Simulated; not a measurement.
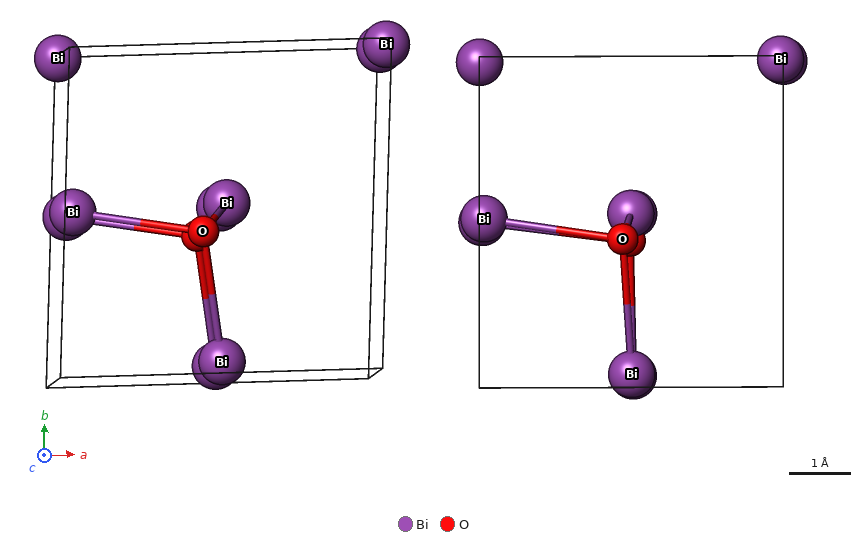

Two geometries of solid Bi$_{4}$O (a generated structure, set up in P1) (coarse preliminary run), drawn at one scale. One is the start of a relaxation, the other its converged end. A ball-and-stick model of the cell of the calculation, seen along the c axis.

Computed with DFT PBE, scalar-relativistic, plane waves, PAW. (plane-wave cutoff 420 eV; k-point mesh 4 × 4 × 2; occupations gaussian; smearing width 0.1 eV; no spin polarisation; cell and atoms relaxed; force threshold 0.04 eV/Å; at most 70 steps)

Which geometry has the lower energy?

The left one is the relaxed one. The atom that moves furthest relative to the cell is an O atom (0.33 Å roughly along [−3 0 1]). Largest moves by element: O 0.33 Å, Bi 0.19 Å. Cell: a 5.055 → 5.361 Å (+6.1 %), b 5.506 → 5.502 Å (−0.1 %), c 10.030 → 9.793 Å (−2.4 %), α 88.2° → 86.2°, β 89.1° → 86.5°, γ 89.8° → 86.7°. Volume +3.0 %. Near-neighbour distances that change, for instance: Bi–O 2.657 → 3.280 Å, Bi–O 2.538 → 2.355 Å, Bi–O 2.774 → 2.837 Å, Bi–O 2.313 → 2.252 Å. Among the angles between lasting bonds that change: Bi–O–Bi 101.2° → 120.7°, Bi–O–Bi 106.0° → 121.1°, Bi–O–Bi 121.1° → 125.5°. The space group stays P1 (No. 1). The energy falls by 10.5 meV per atom in 7 accepted moves (9 points after the start). Largest force component: 0.11 eV/Å at the start, 0.023 eV/Å at the end. The pressure goes from 0.10 to 0.16 GPa. The line search rejected the trial step at point 1 of the run. The SCF was repeated once at an unchanged geometry on a basis and grid sized afresh for the cell, which shifted the energy by 1.7 meV per atom at most.

Limits of the set-up: layers or molecules are held without a dispersion correction, so their spacing is unreliable.

The PBE cell relaxation behind this (10 atoms in its input) took 12 min of wall time on one thread of Intel Xeon at 2.5 GHz (Skylake/Cascade Lake), with a peak memory of 0.67 GiB. Launch command: `dft run input.yaml --threads 1 --pin off --max-ram 2560MiB --backend cpu --events-out ev --progress --plain --runs-dir out`. The host was shared, and the program was a development build.
